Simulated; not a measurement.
```
Al Mg B
1.0
     3.07714    0.00000    6.83191
     0.00000   -5.29488    0.00000
     6.10068    0.00000   -3.39248
Al Mg B
2 8 20
Cartesian
  0.0000 0.0000 0.0000
  1.5386 -2.6474 3.4160
  6.0967 0.0000 0.0219
  7.6353 -2.6474 3.4379
  4.5738 -2.6474 0.0099
  6.1124 0.0000 3.4259
  3.0654 0.0000 0.0135
  4.6040 -2.6474 3.4295
  1.5425 -2.6474 0.0016
  3.0811 0.0000 3.4175
  6.1138 -3.5305 -1.7050
  7.6524 -0.8831 1.7109
  4.5909 -0.8778 -1.7232
  6.1294 -3.5252 1.6928
  3.0503 -3.5308 -1.6962
  4.5889 -0.8834 1.7197
  3.0484 -3.5252 1.7467
  4.5870 -0.8778 5.1626
  1.5254 -0.8831 1.7285
  3.0640 -3.5305 5.1444
  1.5254 -4.4118 1.7285
  3.0640 -1.7644 5.1444
  6.1138 -1.7644 -1.7050
  7.6524 -4.4118 1.7109
  4.5909 -4.4171 -1.7232
  6.1294 -1.7697 1.6928
  3.0503 -1.7640 -1.6962
  4.5889 -4.4115 1.7197
  3.0484 -1.7697 1.7467
  4.5870 -4.4171 5.1626
```

Space group C2/m; a generated structure, not necessarily the stable one; computed without spin polarisation.

These are results of an electronic-structure code, DFT PBEsol, scalar-relativistic, plane waves, PAW, not measurements.

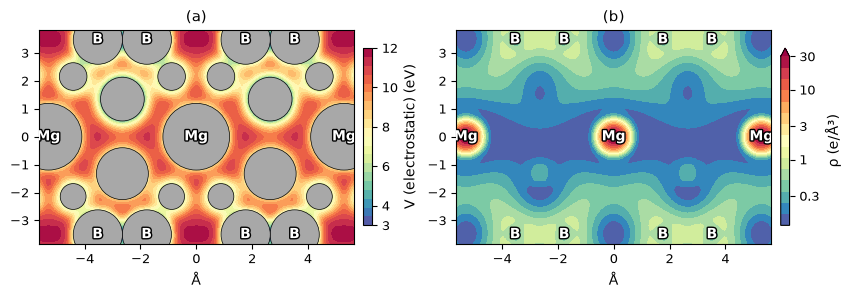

Mg4AlB10. (a) electrostatic potential energy of an electron; (b) valence charge density (pseudo) on the (100) plane of the conventional cell. Grey discs cover the atomic cores in the potential map.

The density is the valence pseudo-density of a PAW calculation; it isn't the true density close to the nuclei.

### Read the bonding off the picture.

Atoms in the plane: Mg and B.
Atoms just off the plane (Al, 0.8 Å away, Mg, 0.8 Å away and B, 0.7 Å away) can leave unmarked features too.
B–B (1.76 Å): ρ at the midpoint is about 0.85 e/Å³.
Between the atoms the lowest density in this plane is 0.11 e/Å³.
Outside the cores the potential energy rises away from the atoms and is highest about 1.6 Å from the nearest atoms; its zero is arbitrary.

Timing: the PBEsol cell relaxation behind this (15 atoms in its input) needed 2 min of wall time on 4 threads of Intel Xeon Platinum 8488C (Sapphire Rapids), with a peak memory of 0.99 GiB. Command: `dft run input.yaml --threads 4 --pin off --max-ram 10240MiB --backend cpu --events-out ev --progress --plain --runs-dir out`. The host was shared, so the time is rough. The program was a development build.
